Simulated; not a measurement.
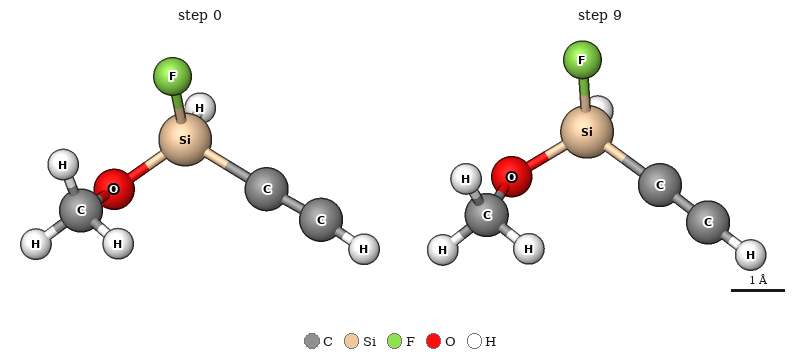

The structure of C3H5FOSi (coarse preliminary run) before (left) and after (right) a relaxation, at one scale.

The picture is a ball-and-stick view, seen at a tilt.

The start comes from a force field.

Theory: RKS PBE-D4/def2-SVP.

Input
```yaml
crystal:
  periodic: [false, false, false]
  atoms:
    - {symbol: C, position_ang: [1.576700, -1.242400, 2.031500]}
    - {symbol: C, position_ang: [0.798000, -1.134600, 1.064200]}
    - {symbol: Si, position_ang: [-0.362900, -1.021800, -0.437400]}
    - {symbol: F, position_ang: [0.658900, -0.931900, -1.742700]}
    - {symbol: O, position_ang: [-1.295800, 0.324400, -0.419400]}
    - {symbol: C, position_ang: [-0.694000, 1.600700, -0.676000]}
    - {symbol: H, position_ang: [2.200900, -1.254400, 2.869700]}
    - {symbol: H, position_ang: [-1.149000, -2.212400, -0.521000]}
    - {symbol: H, position_ang: [0.082800, 1.844300, 0.106200]}
    - {symbol: H, position_ang: [-0.271400, 1.615200, -1.663100]}
    - {symbol: H, position_ang: [-1.478800, 2.355900, -0.591500]}
basis:
  gaussian: {orbitals: def2-SVP}
hamiltonian: {xc: pbe, dispersion: d4}
relax: {f_tol: 0.03, max_steps: 200}
```

Question: Describe what moved and what it gained.

Answer: The atom that moves furthest after the best rigid fit is F4 (0.43 Å). By element the largest moves are F 0.43 Å, H 0.38 Å, O 0.27 Å, C 0.26 Å, Si 0.15 Å. Among the contacts that change: C2–Si3 1.901 → 1.834 Å, Si3–H8 1.429 → 1.486 Å, C6–H10 1.074 → 1.112 Å, C1–H7 1.045 → 1.083 Å. Bond angles that change, for instance: Si3–O5–C6 119.4° → 125.5°, O5–Si3–H8 111.8° → 107.0°, C2–C1–H7 175.2° → 179.6°. Among other motions, groups turn about Si3–O5 by about 25°. Over 9 geometry steps the energy falls by 23.0 kJ/mol. Largest force component: 2.5 eV/Å at the start, 0.019 eV/Å at the end.

Time and hardware: a run of the calculation behind this (11 atoms in its input) took 14 s on 4 threads of Arm Neoverse V1. Command: `dft run in.yaml --threads 4 --pin off --events-out ev --progress --plain --max-ram 10444MiB`. The host was shared, so the time is rough. The program was a development build.
